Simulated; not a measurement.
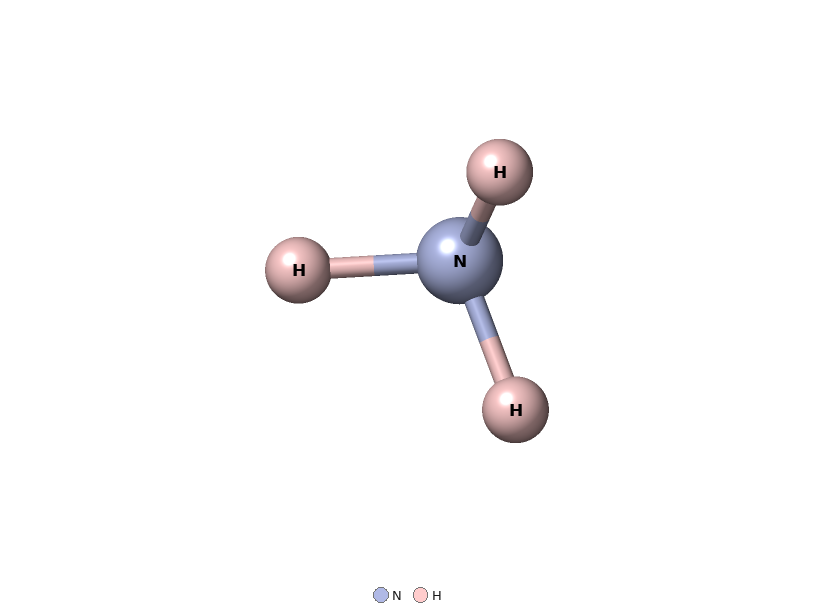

Harmonic vibrations computed with RKS PBE0-D4/def2-TZVP at a stationary point of the same level.

Question: Minimum or transition state?

Answer: A minimum: no imaginary frequency, and the lowest mode lies at 1031 cm⁻¹.

Question: List the wavenumbers.

Answer: 6 modes: 1031, 1669, 1670, 3502, 3631, 3632 cm⁻¹.

Run time: the PBE0-D4/def2-TZVP vibrational analysis behind this (4 atoms in its input) took 3.8 s on 8 threads (processor not recorded). The program was a development build.
